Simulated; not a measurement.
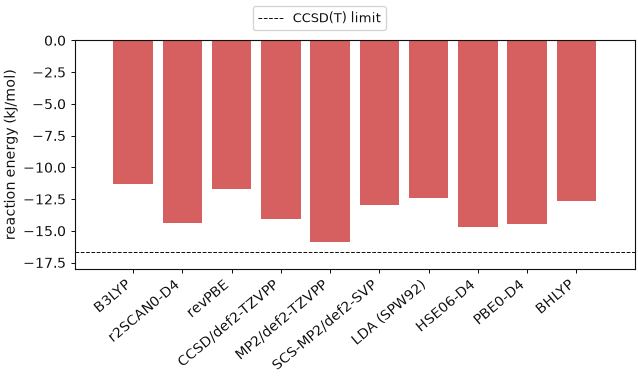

Electronic reaction energy of C₃H₉ClSn ([CH3][Sn]([CH3])([CH3])[Cl]) + HBr (Br) → C₃H₉BrSn ([CH3][Sn]([CH3])([CH3])[Br]) + HCl (Cl) (SMILES in brackets) at several levels (functionals in def2-TZVPP unless a basis is named), isolated molecules at PBE0-D4 triple-zeta geometries, minima by their frequencies, no zero-point or thermal terms. The line is frozen-core CCSD(T) at the basis limit (MP2 extrapolated from triple and quadruple zeta, plus CCSD(T) less MP2 in a smaller set). No dispersion term is added to B3LYP, revPBE and BHLYP. The distance of CCSD/def2-TZVPP, MP2/def2-TZVPP and SCS-MP2/def2-SVP to the limit includes basis error. Core potentials past Kr.

What range do the values span, the line included?

Answer. From −16.7 kJ/mol (CCSD(T) limit) to −11.3 kJ/mol (B3LYP).

Which level comes closest to the line (CCSD(T) limit), and which misses most?

Answer. Closest MP2/def2-TZVPP (−15.9 kJ/mol), against −16.7 kJ/mol; farthest B3LYP (−11.3 kJ/mol).

Caveats: no scalar relativity up to krypton; outer-core shells are correlated without core-valence functions, which makes the correlated values less sure; spin-orbit coupling is left out, and with Sn it can shift these values.
